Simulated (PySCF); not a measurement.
## Electronic structure of CH2ClFO2 in real space

```xyz
7

C    -0.2231    0.0338    0.0823
O     0.9693    0.3277   -0.4881
O    -0.0999   -1.0383    0.8788
F    -1.1426   -0.1829   -0.8976
Cl   -0.8672    1.3961    1.0568
H     0.8464    1.0380   -1.1311
H     0.5600   -1.6194    0.4753
```

Geometry: PBE0-D3(BJ)/def2-SVP.

All numbers below come from PBE0/pcSseg-2, SCF density, gas phase, non-relativistic (PySCF).

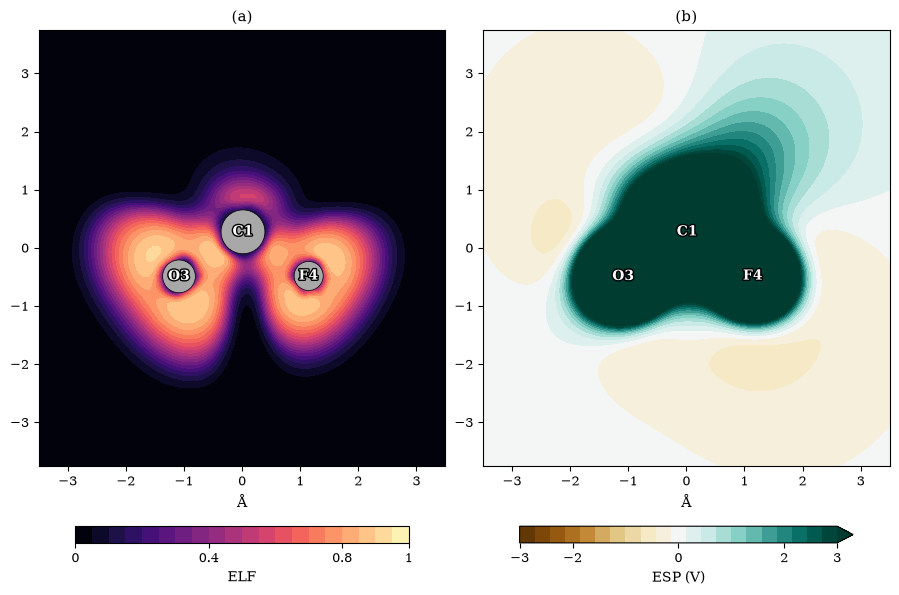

Figure 1. (a) ELF; (b) molecular electrostatic potential on the plane of atoms O3, C1 and F4. Grey discs cover the atomic cores in the ELF map.

### Describe what can be read from this map.

- The plane passes through C, O and F nuclei.
- C–O (1.34 Å): the ELF peaks at about 0.90 between the atoms: a polar covalent bond.
- C–F (1.36 Å): the ELF peaks at about 0.85 between the atoms (a shared but strongly polarised pair).
- The ELF also peaks beside O3 and F4, away from the bonds: lone-pair regions.
- In this plane, outside the dense part of the molecule, the potential is most negative (−0.6 V) near F4.

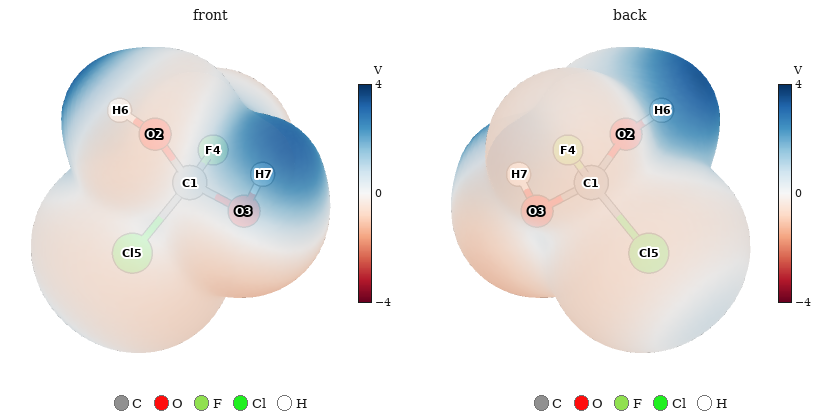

Figure 2. The electrostatic potential painted on the density surface at 0.002 e/bohr³, seen from the front and from behind; red is negative and blue positive.

### Describe the electrostatic potential map.

The most negative region (about −1.0 V) lies over O3, the most positive (about +3.3 V) over H6. Cl5 shows a σ-hole: about +0.5 V at the tip opposite its bond, against about −0.4 V on its flanks. O3 is a likely acceptor of a hydrogen bond.

### What dipole moment does the calculation give?

Its dipole moment is 2.33 D.

Time and hardware: the PBE0/pcSseg-2 NMR shielding run behind this (7 atoms in its input) took 42 s on one thread of Arm Neoverse N1, with a peak memory of 0.82 GiB. The host was shared with other jobs, which can slow a run.
